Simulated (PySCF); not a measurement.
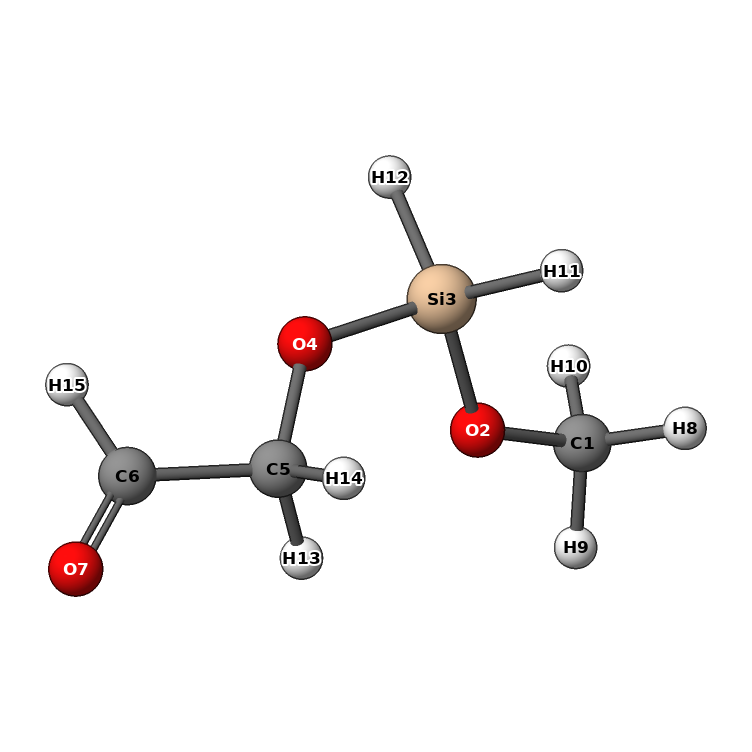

The questions are on IAO charges. Computed geometry: GFN2-xTB optimisation. No frequency run is at hand to confirm it as a minimum. Level of theory: PBE0/pcSseg-1, gas phase (PySCF 2.14.0).

**Which atom carries the highest charge (most positive or least negative)?**

Si3 (1.22 e).

**And the lowest?**

O2 (−0.65 e).

List the IAO charges.

```tsv
atom	value (e)
C1	−0.20
O2	−0.65
Si3	1.22
O4	−0.64
C5	−0.11
C6	0.27
O7	−0.38
H8	0.13
H9	0.16
H10	0.13
H11	−0.19
H12	−0.17
H13	0.16
H14	0.15
H15	0.11
```

The geometry is semi-empirical. Around Si such bond lengths and angles can be off by a tenth of an ångström or more and by several degrees, and values that hang on the shape move with them.

Run time: the PBE0/pcSseg-1 NMR shielding run behind this (15 atoms in its input) needed 23 s of wall time on one thread of Intel Xeon Platinum 8488C, with a peak memory of 0.74 GiB. The host was shared with other jobs.
